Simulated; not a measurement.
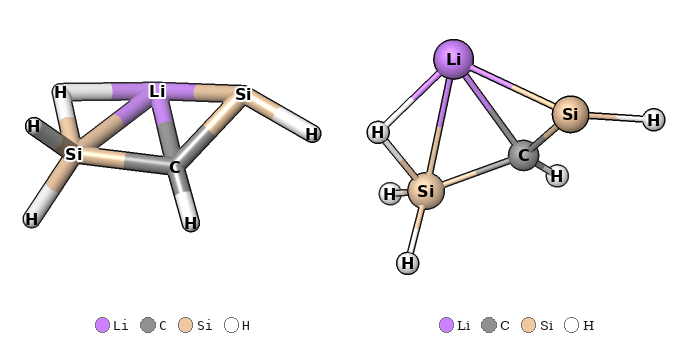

Both panels show the same species.

The computed structure is the end point of a PBE-D4/def2-SVP optimisation. No frequency run is at hand to confirm it as a minimum.

### Count the atoms of each element.

CH₅LiSi₂, 9 atoms: 1 carbon, 5 hydrogen, 1 lithium and 2 silicon.

### How many bonds of each kind are drawn?

4 Si–H, 2 C–Si, 2 Li–Si, 1 C–Li, 1 Li–H, 1 C–H. Sticks follow a distance rule.

### How many sets of symmetry-equivalent atoms are there?

9: 1 Li, 1 C, 1 Si, 1 Si, 1 H, 1 H, 1 H, 1 H, 1 H.

### Which point group does it belong to?

C1.

The run behind this (9 atoms in its input) took 29 s on 2 threads of Intel Xeon at 2.6 GHz. The host was shared, and the program was a development build.
